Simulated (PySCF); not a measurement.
## CH₅BrSi: geometry relaxation

CH₅BrSi, computed with PBE0-D3(BJ)/def2-SVP geometry optimisation, gas phase (PySCF 2.14.0).

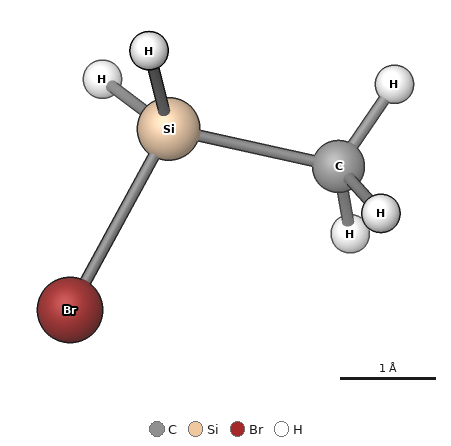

Figure 1. The structure as given in the input (ball-and-stick view, seen at an oblique angle).

## Input
```
{"job": {"xc": "PBE0", "basis": "def2-SVP", "d3": "d3bj", "grid": 1, "shake": 0.01, "kind": "geom"}, "charge": 0, "multiplicity": 1}
C     -1.003750     0.047360    -0.048660
Si     0.824350    -0.283000     0.002200
Br     1.848720     1.655870     0.341000
H     -1.339260     0.515450     0.875450
H     -1.274520     0.759310    -0.864540
H     -1.591020    -0.836310    -0.221640
H      1.363160    -0.767270    -1.264200
H      1.227450    -1.110550     1.127930
```

The first line tells a small driver script what to run in PySCF; the rest is the geometry in Å.

Hardware: 1 CPU thread, shared host.

Launched with:
```bash
OMP_NUM_THREADS=1 python <driver script> task.json out
```

## Output
```
step   0  E = -2903.91189094  max force = 0.018875
step   1  E = -2903.91452079  max force = 0.002396
step   2  E = -2903.91459173  max force = 0.001090
step   3  E = -2903.91460250  max force = 0.000594
step   4  E = -2903.91460335  max force = 0.000347
optimisation converged
```

## Trajectory as extended XYZ (Å, eV, eV/Å), 5 frames, from step=0 to step=4
```
8
Properties=species:S:1:pos:R:3:forces:R:3 step=0 energy=-79019.46743
C    -1.0037    0.0474   -0.0487    0.0258   0.9706  -0.6604
Si    0.8244   -0.2830    0.0022   -0.2752   0.7170  -0.0349
Br    1.8487    1.6559    0.3410    0.2045   0.3632   0.0628
H    -1.3393    0.5154    0.8754   -0.0603   0.0810   0.4332
H    -1.2745    0.7593   -0.8645    0.3281  -0.2760   0.2842
H    -1.5910   -0.8363   -0.2216   -0.4409  -0.8915  -0.0463
H     1.3632   -0.7673   -1.2642    0.1217  -0.3913  -0.4932
H     1.2274   -1.1105    1.1279    0.0963  -0.5731   0.4546
8
Properties=species:S:1:pos:R:3:forces:R:3 step=1 energy=-79019.53899
C    -0.6246    0.4335    0.3634   -0.0934  -0.0202   0.0689
Si    1.2032    0.0693    0.4478    0.0527  -0.0838  -0.0301
Br    2.3320    1.9723    0.7788   -0.0370  -0.0520  -0.0046
H    -0.9665    0.9061    1.2968    0.0010  -0.0007  -0.0034
H    -0.8298    1.1248   -0.4641   -0.0254   0.0744  -0.0706
H    -1.2187   -0.4829    0.2007    0.1232   0.0351   0.0216
H     1.7017   -0.5298   -0.8230    0.0005   0.0302  -0.0248
H     1.5466   -0.8495    1.5695   -0.0216   0.0169   0.0429
8
Properties=species:S:1:pos:R:3:forces:R:3 step=2 energy=-79019.54092
C    -0.6235    0.4411    0.3636   -0.0333   0.0560  -0.0113
Si    1.2019    0.0625    0.4455    0.0238  -0.0395  -0.0102
Br    2.3338    1.9590    0.7804    0.0113   0.0018   0.0030
H    -0.9646    0.9110    1.2984    0.0062  -0.0065  -0.0020
H    -0.8318    1.1345   -0.4659    0.0008  -0.0118   0.0141
H    -1.2067   -0.4794    0.2023    0.0201  -0.0134   0.0008
H     1.6997   -0.5316   -0.8284   -0.0091   0.0093  -0.0033
H     1.5352   -0.8532    1.5739   -0.0197   0.0040   0.0088
8
Properties=species:S:1:pos:R:3:forces:R:3 step=3 energy=-79019.54122
C    -0.6227    0.4485    0.3630    0.0073   0.0305  -0.0125
Si    1.2011    0.0586    0.4442   -0.0001  -0.0001   0.0033
Br    2.3456    1.9469    0.7828    0.0121   0.0013   0.0019
H    -0.9620    0.9159    1.2994    0.0021  -0.0042   0.0028
H    -0.8320    1.1419   -0.4657    0.0005  -0.0105   0.0088
H    -1.2014   -0.4746    0.2021   -0.0116  -0.0112  -0.0029
H     1.6943   -0.5350   -0.8315   -0.0035  -0.0022   0.0016
H     1.5210   -0.8583    1.5755   -0.0068  -0.0036  -0.0030
8
Properties=species:S:1:pos:R:3:forces:R:3 step=4 energy=-79019.54124
C    -0.6220    0.4554    0.3623    0.0178   0.0025  -0.0057
Si    1.1999    0.0553    0.4438   -0.0090   0.0146   0.0051
Br    2.3592    1.9346    0.7856    0.0031  -0.0032   0.0007
H    -0.9594    0.9210    1.3001   -0.0008   0.0002   0.0024
H    -0.8307    1.1494   -0.4656    0.0008  -0.0022   0.0026
H    -1.2013   -0.4676    0.2008   -0.0135   0.0009  -0.0021
H     1.6891   -0.5396   -0.8326    0.0007  -0.0065   0.0019
H     1.5091   -0.8647    1.5754    0.0008  -0.0063  -0.0049
```

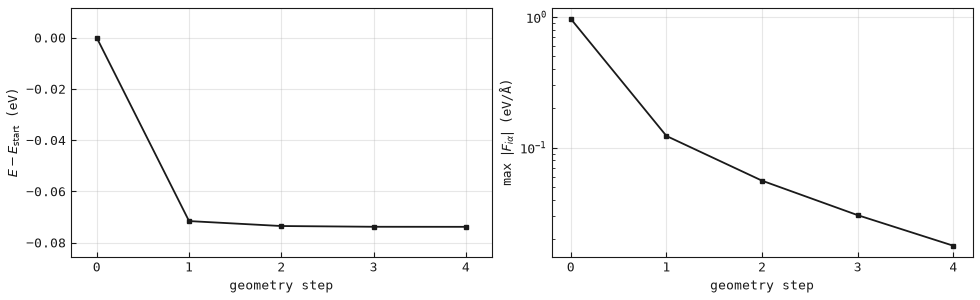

Figure 2. Progress of the relaxation, step by step (steps are counted from 0).

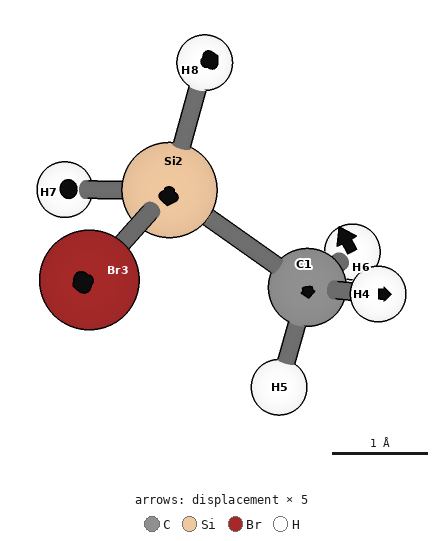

Figure 3. The starting structure with the displacements as black arrows, magnified 5 times (ball-and-stick view, seen at a tilt). The two geometries are laid on each other by the best rigid fit. The energy falls by 0.074 eV in 4 geometry steps. The largest force component goes from 0.97 to 0.018 eV/Å. H6 moves most after the best rigid fit: 0.063 Å. Largest moves by element: H 0.063 Å, Br 0.061 Å, Si 0.047 Å, C 0.026 Å. Distances before and after: Si2–H8 1.454 → 1.491 Å, Si2–H7 1.459 → 1.491 Å, C1–H6 1.075 → 1.102 Å, C1–H5 1.116 → 1.100 Å. Among the angles that change: Si2–C1–H6 113.3° → 109.9°, H7–Si2–H8 112.4° → 109.6°, H4–C1–H5 105.7° → 108.4°. (Atoms are counted from 1 in the order of the input.)

## Summary

| quantity | value |
| --- | --- |
| outcome | converged |
| total energy | −2903.914603 hartree |
| dipole moment | 2.00 D |
| point group | Cs |
| wall time | 13 s |
| peak memory | 0.36 GiB |

Hardware used: one thread of Arm Neoverse V1. The machine was shared with other jobs.
